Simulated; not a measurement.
## Electronic structure of CH5BN2 (SMILES B=C(N)N) in real space

Input file:

```
crystal:
  periodic: [false, false, false]
  atoms:
    - { symbol: B, position_ang: [-0.69217, 1.3868, -0.15152] }
    - { symbol: C, position_ang: [-0.03215, 0.16764, 0.09949] }
    - { symbol: "N", position_ang: [1.35829, -0.06161, -0.0992] }
    - { symbol: "N", position_ang: [-0.66953, -0.98792, 0.63617] }
    - { symbol: H, position_ang: [-1.18825, 2.42043, -0.15674] }
    - { symbol: H, position_ang: [1.65579, -0.95282, 0.27229] }
    - { symbol: H, position_ang: [1.93336, 0.68753, 0.27128] }
    - { symbol: H, position_ang: [-0.45881, -1.82881, 0.10893] }
    - { symbol: H, position_ang: [-1.66954, -0.86673, 0.71875] }
basis:
  gaussian: { orbitals: def2-SVP }
hamiltonian:
  xc: b3lyp
relax:
  f_tol: 0.015
  max_steps: 40
output:
  orbitals: {}
```

Command:

```sh
dft run input.yaml --threads 1 --pin off --max-ram 2048MiB --backend cpu --events-out ev --progress --plain --runs-dir out
```

The fields are those of the relaxed geometry.

Theory: RKS B3LYP/def2-SVP.

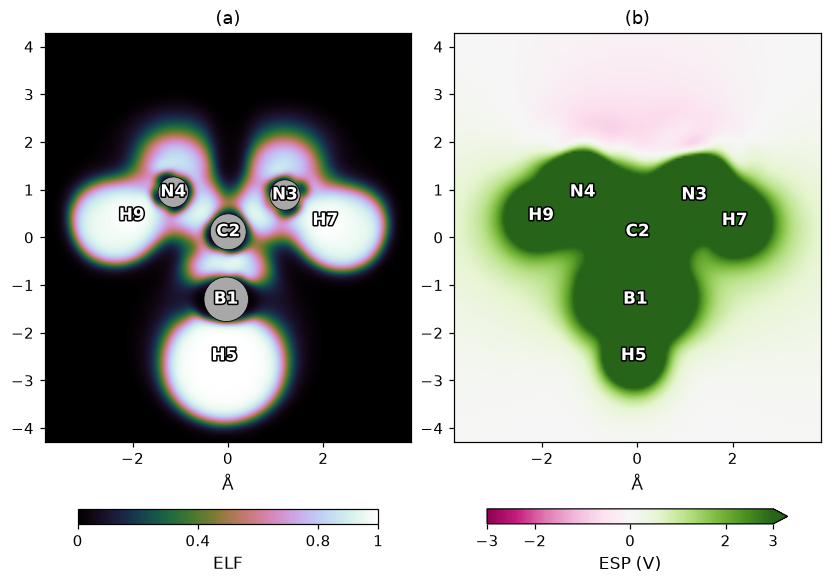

Figure 1. (a) ELF; (b) electrostatic potential on the plane of atoms B1, C2 and N3. Grey discs cover the atomic cores in the ELF map.

Interpret the plot.

- The plane passes through B, C, N and H nuclei.
- C–B (1.42 Å): the ELF peaks at about 0.95 between the atoms: localised, covalent bonding.
- C–N (1.42 Å): the ELF peaks at about 0.95 between the atoms: a covalent bond.
- N–H (1.02 Å): the ELF climbs to about 1 towards the hydrogen, as it does in any bond to H (an ordinary covalent bond to hydrogen).
- B–H (1.18 Å): the ELF climbs to about 1 towards the hydrogen: an ordinary covalent bond to hydrogen.
- In this plane, outside the dense part of the molecule, the potential is most negative (−0.8 V) near N3 and N4.

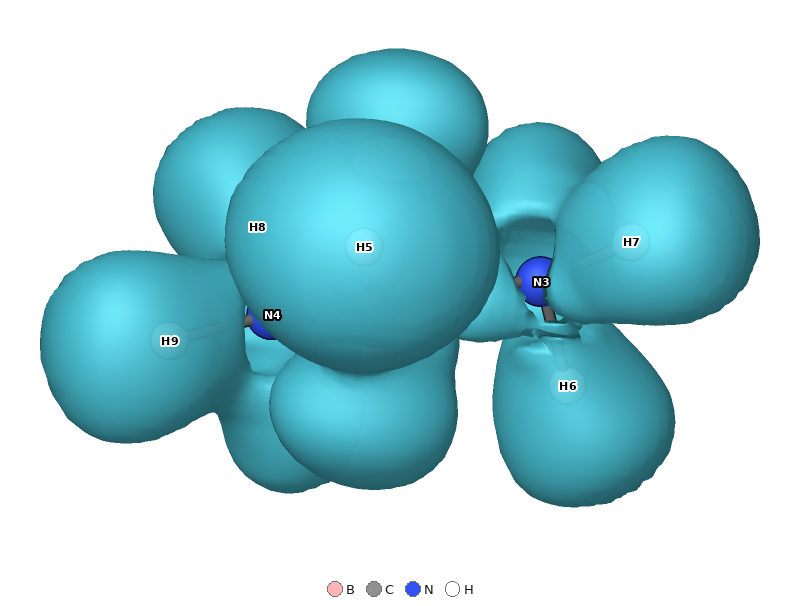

Figure 2. Isosurface of the electron localisation function at 0.75 (cyan), seen from one side. Only the valence region is drawn (cores and ρ < 0.01 e/Å³ removed).

Identify the bonds, lone pairs and shells in this picture.

At this value the surface marks out one joined region spread over several atoms (B, H), in which their bonds and any lone pairs are merged and two joined regions spread over several atoms (H, N), in which their bonds and any lone pairs are merged.

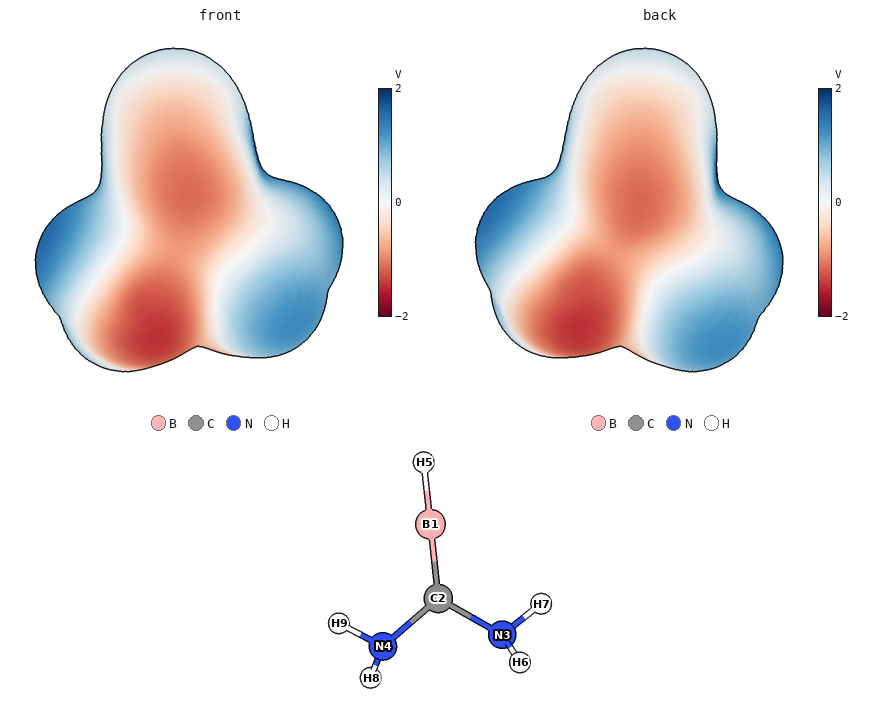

Figure 3. The electrostatic potential painted on the density surface at 0.002 e/bohr³, seen from the front and from behind; red is negative and blue positive. The bare structure is drawn below in the same view.

Describe the electrostatic potential map.

The most negative region (about −1.4 V) lies over N3 and N4, the most positive (about +1.7 V) over B1.

The B3LYP/def2-SVP relaxation behind this (9 atoms in its input) took 31 s (wall time) on one thread of Arm Neoverse V2, with a peak memory of 0.15 GiB. The host was shared, and the program was a development build.
